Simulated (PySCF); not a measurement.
## Electronic structure of C$_{2}$H$_{7}$NSSi$_{2}$ in real space

```
atom    x (Å)    y (Å)    z (Å)
   N  -1.8592   2.0371   0.2428
   C  -1.8533   0.9526  -0.1214
   C  -1.7934  -0.4163  -0.5315
   S  -1.0942  -1.4660   0.8117
  Si   0.7340  -0.3964   1.2983
  Si   1.8464   0.2274  -0.6366
   H  -1.1734  -0.5220  -1.4242
   H  -2.7952  -0.8027  -0.7239
   H   0.3117   0.7008   2.1667
   H   1.3633  -1.4178   2.1292
   H   3.2325   0.5596  -0.3159
   H   1.8578  -0.8445  -1.6401
   H   1.2186   1.3887  -1.2729
```

Geometry: GFN2-xTB.

Computed with PBE0/pcSseg-1, SCF density, gas phase, non-relativistic in PySCF.

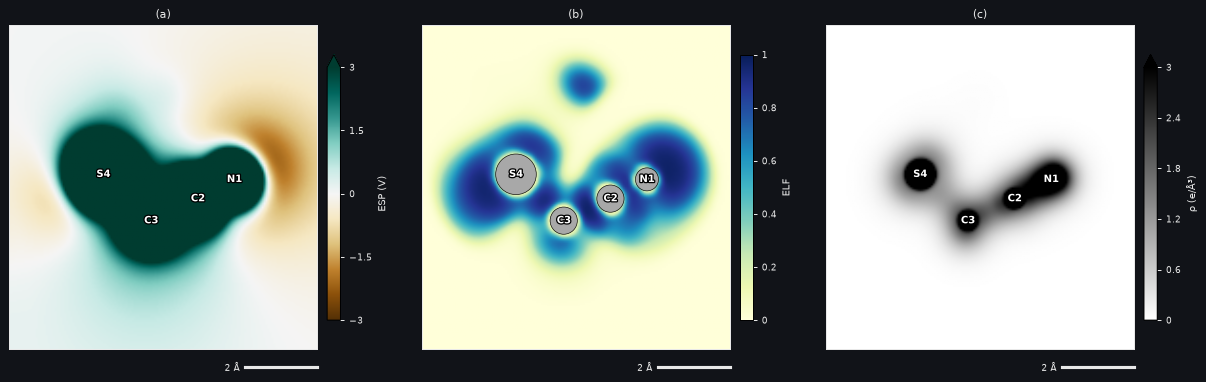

Figure 1. (a) molecular electrostatic potential; (b) electron localisation function; (c) electron density on the plane of atoms C2, C3 and S4. Grey discs cover the atomic cores in the ELF map.

Q: Read the bonding off the picture.

A:
- The plane passes through N, C and S nuclei.
- C–N (1.14 Å): the density is about 3.6 e/Å³ at the midpoint; the ELF peaks at about 0.85 between the atoms: a short, multiple covalent bond.
- C–C (1.43 Å): ρ at the midpoint is about 1.9 e/Å³; the ELF peaks at about 0.95 between the atoms: a covalent bond.
- C–S (1.84 Å): ρ is about 1.2 e/Å³ halfway; the ELF peaks at about 0.90 between the atoms (a covalent bond).
- The ELF also peaks beside S4 and N1, away from the bonds: lone-pair regions.
- In this plane, outside the dense part of the molecule, the potential is most negative (−2.1 V) near N1.

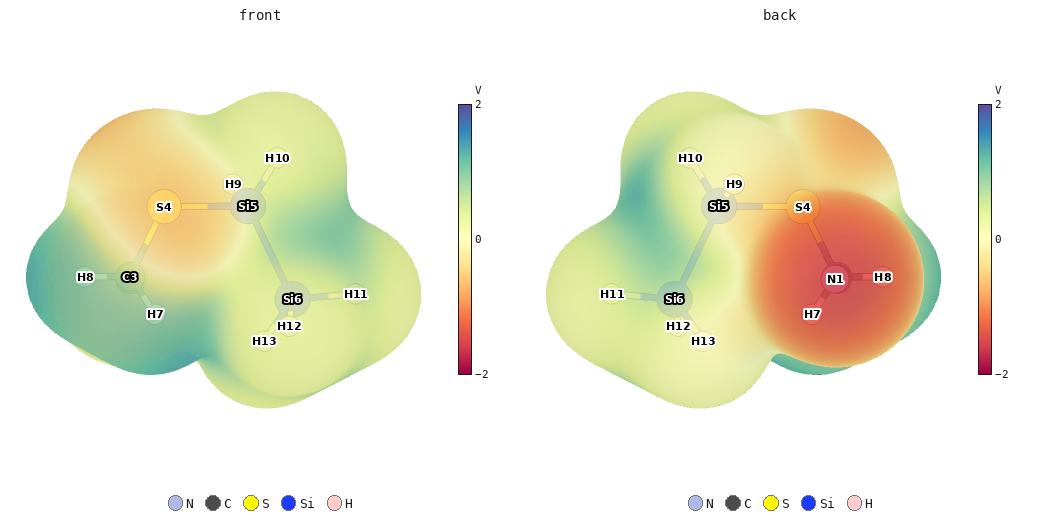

Figure 2. The electrostatic potential painted on the density surface at 0.001 e/bohr³, seen from the front and from behind; red is negative and blue positive.

Q: Describe the electrostatic potential map.

A: The most negative region (about −1.5 V, or −35 kcal/mol for a unit charge) lies over N1, the most positive (about +1.3 V, or +30 kcal/mol for a unit charge) over Si5, H7 and H8. N1 is a likely acceptor of a hydrogen bond.

Q: What dipole moment does the calculation give?

A: Its dipole moment is 2.76 D.

The PBE0/pcSseg-1 NMR shielding run behind this (13 atoms in its input) took 29 s of wall time on one thread of Intel Xeon Platinum 8488C, with a peak memory of 0.76 GiB. The host was shared with other jobs, which can slow a run.
